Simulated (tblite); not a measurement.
# Run report: B$_{2}$H$_{4}$ (charge −1), frequency calculation

The run: frequency calculation of B$_{2}$H$_{4}$, charge −1, multiplicity 2, SMILES B[BH2-]. Method and program: GFN2-xTB harmonic vibrations, gas phase (tblite 0.8.0).

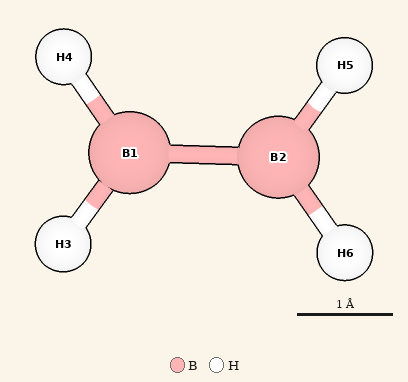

*The structure as given in the input (ball-and-stick view, seen at a tilt; atoms are numbered from 1 in the order of the input).*

Bond lengths as drawn: B–B 1.58 Å and B–H 1.23 Å.

Summary:

| quantity | value |
| --- | --- |
| outcome | converged |
| total energy | −125.3573 eV |
| zero-point energy | 21.7430 kcal/mol |
| hardware | 1 CPU thread, shared host |
| peak memory | 0.19 GiB |

Input file:
```
{"job": {"kind": "ir", "xc": "GFN2-xTB", "basis": "xTB"}, "charge": -1, "multiplicity": 2}
B     -0.790146     0.029153    -0.018601
B      0.792053    -0.029905     0.004160
H     -1.537063    -0.946289    -0.017289
H     -1.456133     1.061181    -0.042425
H      1.534695     0.948549     0.001516
H      1.462839    -1.058709     0.029490
```

The first line tells a small driver script what to run in tblite; the rest is the geometry in Å.

Run as:
```bash
OMP_NUM_THREADS=1 python <driver script> task.json out
```

What the program printed:
```
mode    cm-1     km/mol
  1     486.6      0.01
  2     545.6     26.89
  3     639.0    190.82
  4     748.9      0.00
  5     886.3      0.00
  6    1005.7      0.00
  7    1235.7    421.42
  8    1297.1      0.00
  9    2021.0      2.66
 10    2033.6   1662.24
 11    2097.8   1135.76
 12    2211.8      0.04
ZPE 90.971  H(298)-E 102.938  G(298)-E 33.175 kJ/mol  S 233.99 J/(mol K)
```

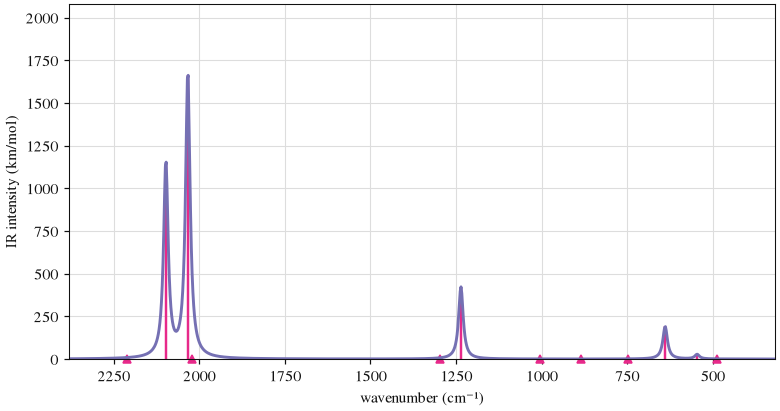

*Harmonic infrared spectrum, unscaled: sticks (degenerate modes added up, dark ones marked on the axis) with a Lorentzian envelope of 16 cm⁻¹ full width, scaled to the tallest stick.*

12 modes from 487 to 2212 cm⁻¹, none imaginary. The strongest line is at 2034 cm⁻¹ (1662 km/mol). All modes, in cm⁻¹ (km/mol): 487 (0.0), 546 (27), 639 (191), 749 (0.0), 886 (0.0), 1006 (0.0), 1236 (421), 1297 (0.0), 2021 (2.7), 2034 (1662), 2098 (1136), 2212 (0.0).

Time and hardware: the GFN2-xTB harmonic vibrations run behind this (6 atoms in its input) took 0.06 s of wall time on one thread of Arm Neoverse V2. The machine was shared with other jobs, which can slow a run.
